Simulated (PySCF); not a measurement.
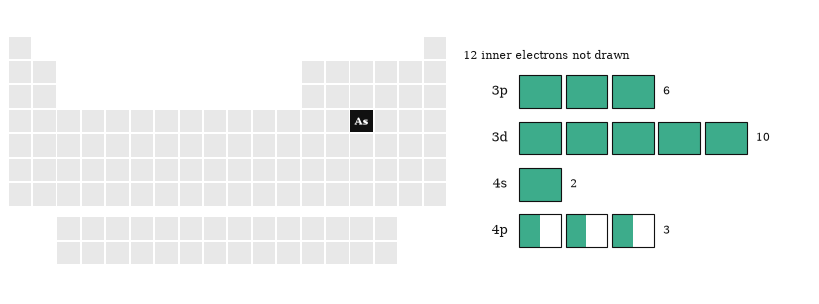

**Figure 1.** Left, the place of arsenic in the periodic table; right, the outer shells of the nominal configuration: a box for each of the 2l + 1 orbitals, shaded by the share of the shell that is filled, with the electron count at the right.

## Run report: As, atomic calculation

- system: As, configuration 1s2 2s2 2p6 3s2 3p6 3d10 4s2 4p3, multiplicity 4.
- method: unrestricted CCSD(T), cc-pVTZ-DK, non-relativistic, point nucleus (PySCF)

## What the run reported

| quantity | value |
| --- | --- |
| outcome | converged |
| total energy | −2218.7345 hartree |
| CCSD correlation | −0.086174 hartree |
| (T) correction | −0.002873 hartree |
| CCSD energy | −2218.7317 hartree |
| T1 diagnostic | 0.003 |
| hardware | 1 thread of Arm Neoverse V2, 23 GiB of memory available, shared host |

## What is odd here

This input holds a deliberate oddity: basis contracted for another Hamiltonian. The program ran to the end. Its numbers are those of this setting; this run alone doesn't show how far the oddity moves them.

## The input
```python
from pyscf import gto, scf, dft, mp, cc
import basis_set_exchange as bse
mol = gto.M(atom="As 0 0 0", charge=0, spin=3, symmetry="D2h",
            basis=gto.basis.parse(bse.get_basis("cc-pVTZ-DK", elements=["As"], fmt="nwchem", header=False)))
mf = scf.UHF(mol)
mf.irrep_nelec = {'Ag': (6, 6), 'B1g': (1, 1), 'B2g': (1, 1), 'B3g': (1, 1), 'B1u': (3, 2), 'B2u': (3, 2), 'B3u': (3, 2)}
mf.kernel()
mycc = cc.CCSD(mf, frozen=14).run()
mycc.ccsd_t()
```

The script is an equivalent of what the driver set up; the driver started from orbitals of its own, so the log can be shorter than this script's would be, and it computed the properties (radii, ⟨L²⟩, response) afterwards. It held the occupations shell by shell, which the script's counts by irreducible representation don't always enforce.

Launched within a batch (the task file carries these settings):
```bash
OMP_NUM_THREADS=1 python <driver script> TASK.json OUT
```

## Log (extracts)
```
CC2 = 0
CCSD nocc = (np.int64(4), np.int64(1)), nmo = (29, 29)
frozen orbitals [[0, 1, 2, 3, 4, 5, 6, 7, 8, 9, 10, 11, 12, 13], [0, 1, 2, 3, 4, 5, 6, 7, 8, 9, 10, 11, 12, 13]]
max_cycle = 100
direct = 0
conv_tol = 1e-08
conv_tol_normt = 1e-06
diis_space = 8
diis_start_cycle = 0
Init t2, MP2 energy = -0.071595538533815
Init E_corr(UCCSD) = -0.0715955385345475
cycle = 1  E_corr(UCCSD) = -0.0831394810428959  dE = -0.0115439425  norm(t1,t2) = 0.038664
cycle = 2  E_corr(UCCSD) = -0.085354127704778  dE = -0.00221464666  norm(t1,t2) = 0.010568
cycle = 3  E_corr(UCCSD) = -0.0861868193188076  dE = -0.000832691614  norm(t1,t2) = 0.00369428
cycle = 4  E_corr(UCCSD) = -0.0861748353767348  dE = 1.19839421e-05  norm(t1,t2) = 0.000504419
cycle = 5  E_corr(UCCSD) = -0.0861743507801063  dE = 4.84596629e-07  norm(t1,t2) = 5.92989e-05
cycle = 6  E_corr(UCCSD) = -0.086174159375683  dE = 1.91404423e-07  norm(t1,t2) = 1.55427e-05
cycle = 7  E_corr(UCCSD) = -0.08617435310043  dE = -1.93724747e-07  norm(t1,t2) = 3.12475e-06
cycle = 8  E_corr(UCCSD) = -0.0861742929753122  dE = 6.01251178e-08  norm(t1,t2) = 3.44894e-07
cycle = 9  E_corr(UCCSD) = -0.0861742983112535  dE = -5.33594136e-09  norm(t1,t2) = 5.26805e-08
UCCSD converged
E(UCCSD) = -2218.731652901788  E_corr = -0.08617429831125353
UCCSD(T) correction = -0.00287291660835634
```

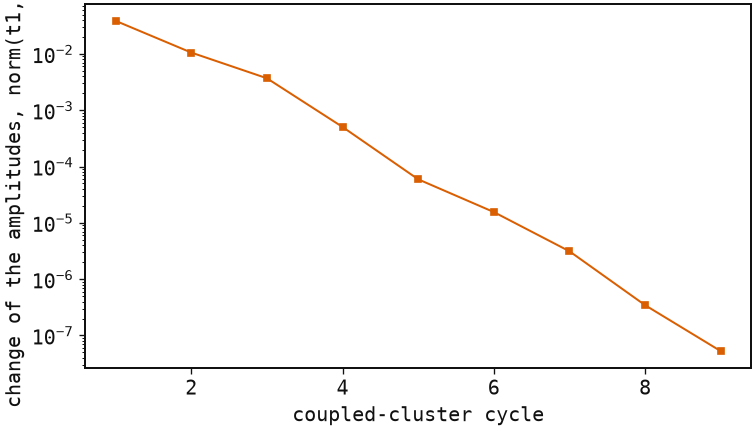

**Figure 2.** Convergence: change of the amplitudes, norm(t1,t2) against the coupled-cluster cycle. The residual falls at every step. It goes from 0.039 to 5.3×10⁻⁸ in 9 steps.

The PySCF run behind this took 0.3 s (wall time) on one thread of Arm Neoverse V2. The machine was shared with other jobs. Work shared with other runs, such as the integrals, isn't counted.
